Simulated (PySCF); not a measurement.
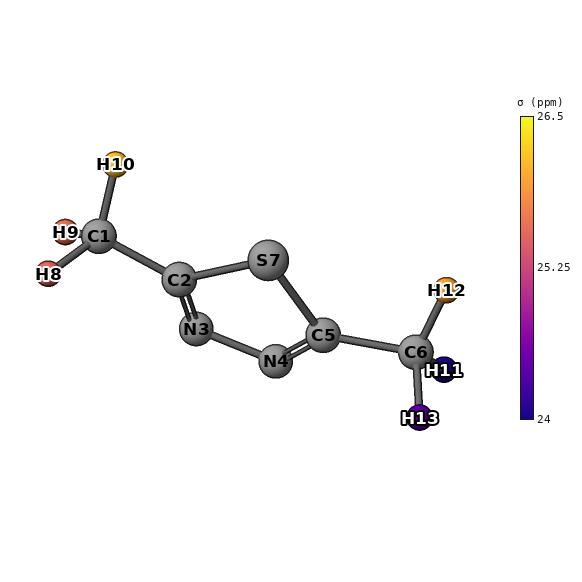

Atoms are coloured by their isotropic NMR shieldings (H only, the others grey). Geometry: a distorted geometry made from a computed GFN2-xTB structure, not a minimum. Properties computed with GIAO PBE0/pcSseg-1 NMR shielding, non-relativistic, gas phase (PySCF 2.14.0).

Give the isotropic NMR shieldings of the H atoms atom by atom.

```tsv
atom	σ (ppm)
H8	25.53
H9	25.63
H10	26.16
H11	24.05
H12	25.95
H13	24.41
```

Timing: the PBE0/pcSseg-1 NMR shielding run behind this (13 atoms in its input) needed 46 s (wall time) on one thread (processor not recorded).
